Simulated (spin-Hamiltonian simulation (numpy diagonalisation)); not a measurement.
# Energy levels of a boron centre in a magnetic field

Levels of a spin Hamiltonian for a spin-1/2 centre with a boron nucleus with the field along x. Spin S = 1/2; g = 2.0077, 2.0123 and 2.0039 along x, y and z; A⊥(¹¹B) = 271 MHz and A∥(¹¹B) = 318 MHz.

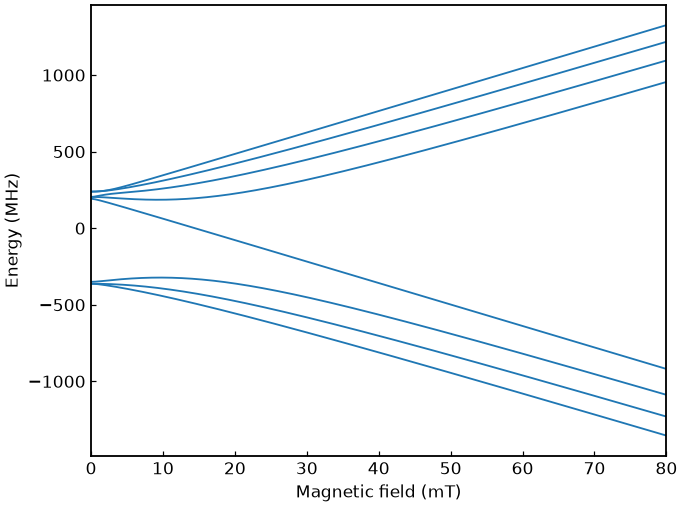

The diagram has 8 levels: 2S + 1 = 2 for the electron spin times 2I + 1 = 4 for the ¹¹B nucleus. At zero field they fall into five groups between 0 and 601 MHz above the lowest. The splitting comes from the hyperfine coupling alone. Towards strong fields the slopes approach ±g μ_B/2h = ±14.1 GHz/T.

Values given without a source come from calculations.
